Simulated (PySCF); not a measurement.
**C₇H₁₀F₃InO₂ (InMe2(tfac)): density, localisation and related maps**

The calculation's input:

```
{"job": {"kind": "uv", "xc": "PBE0", "basis": "def2-SVPD", "ip": false, "nstates": 10}, "charge": 0, "multiplicity": 1}
In     1.445403    -0.123473     1.135672
C      0.637484    -0.337023     3.108806
H     -0.450752    -0.189881     3.062720
H      1.070930     0.403691     3.795742
H      0.844691    -1.343468     3.499942
C      3.275815    -0.021536     0.028299
H      3.036782    -0.059389    -1.043729
H      3.929921    -0.868923     0.278234
H      3.811360     0.913769     0.244673
O      0.178340     1.447717     0.238266
C     -0.826223     1.345826    -0.514793
C     -1.508322     2.635100    -0.873474
C     -1.344764     0.135136    -1.036073
C     -0.805893    -1.125596    -0.797335
C     -1.460545    -2.336102    -1.479793
F     -2.555686    -2.017124    -2.171360
F     -1.804289    -3.243313    -0.570454
F     -0.596494    -2.899762    -2.322675
O      0.183344    -1.450835    -0.089868
H     -0.770347     3.315554    -1.324474
H     -1.862096     3.117957     0.050606
H     -2.352422     2.498360    -1.559862
H     -2.218984     0.192947    -1.680810
```

Launched as:

```sh
OMP_NUM_THREADS=2 python probes_run.py task.json out
```

Geometry: PBE0-D3(BJ)/def2-SVP; core potentials replace the inner electrons of In.

These are results of PBE0/def2-SVPD, SCF density, gas phase, scalar-relativistic core potentials on the heavy atoms (PySCF 2.14.0), not measurements.

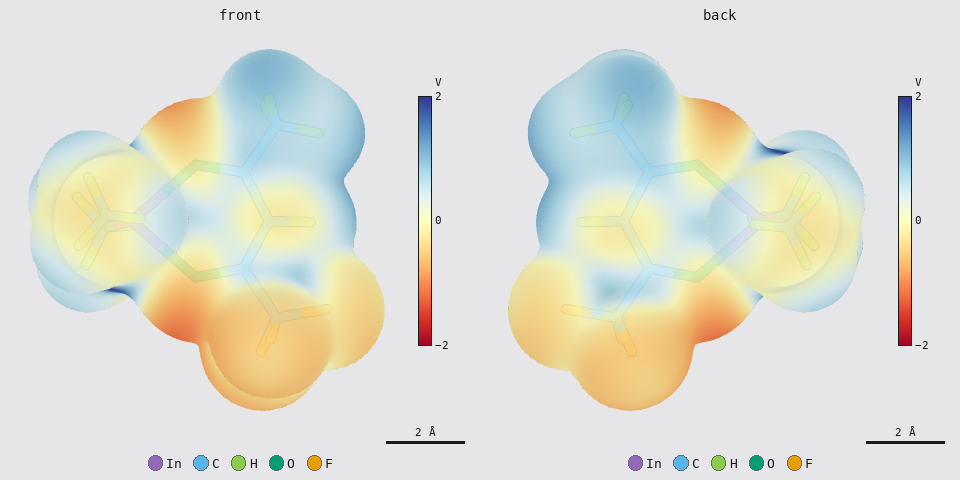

Figure 1. The molecular electrostatic potential painted on the density surface at 0.002 e/bohr³, seen from the front and from behind; red is negative and blue positive.

> Which sites attract a positive test charge, and which a negative one?

A positive charge is drawn to the negative regions and a negative charge to the positive ones. The most negative region (about −1.1 V) lies over O19, the most positive (about +1.9 V) over In1. O19 is a likely acceptor of a hydrogen bond.

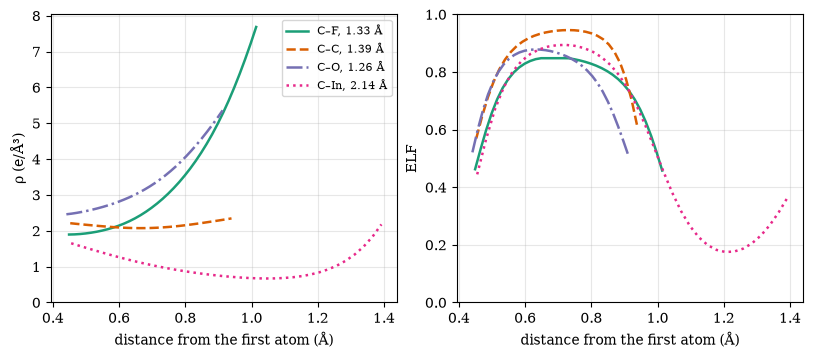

Figure 2. Electron density and electron localisation function along straight lines between neighbouring atoms. The curves leave out the atomic cores.

> What can be read from the curves?

C–F (1.33 Å): ρ at the midpoint is about 2.4 e/Å³; the ELF peaks at about 0.85 between the atoms; a polar covalent bond.
C–C (1.39 Å): ρ is about 2.1 e/Å³ halfway; the ELF peaks at about 0.95 between the atoms (a covalent bond).
C–O (1.26 Å): ρ is about 2.9 e/Å³ halfway; the ELF peaks at about 0.90 between the atoms; a short, strongly polar bond.
C–In (2.14 Å): the density is about 0.67 e/Å³ at the midpoint; the ELF peaks at about 0.90 in the valence shell of C, 0.7 Å from its nucleus, and drops to about 0.20 between the two atoms.

Timing: the TDDFT PBE0/def2-SVPD run behind this (23 atoms in its input) took 74 s on 2 threads of AMD EPYC 9R45, with a peak memory of 2.5 GiB. The host was shared with other jobs.
